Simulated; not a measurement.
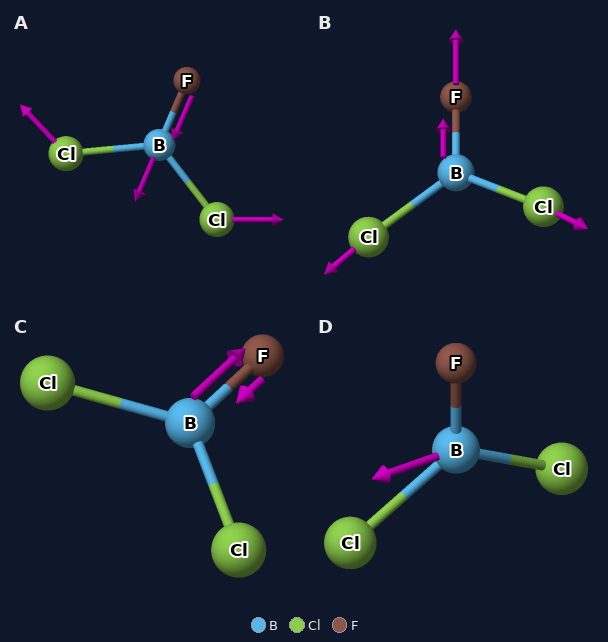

4 normal modes of one molecule or complex, as arrows. Harmonic vibrations computed with RKS PBE0-D4/def2-TZVP at a stationary point of the same level.

Match the panels to the wavenumbers 265 cm⁻¹, 565 cm⁻¹, 1009 cm⁻¹, 1347 cm⁻¹.

A: 265 cm⁻¹, Cl–B–Cl bending
B: 565 cm⁻¹, in-phase stretching of 2 B–Cl bonds
C: 1347 cm⁻¹, B–F stretching
D: 1009 cm⁻¹

Timing: a run of the PBE0-D4/def2-TZVP vibrational analysis behind this (4 atoms in its input) took 16 s of wall time on 4 threads of Arm Neoverse V2. The host was shared, and the program was a development build.
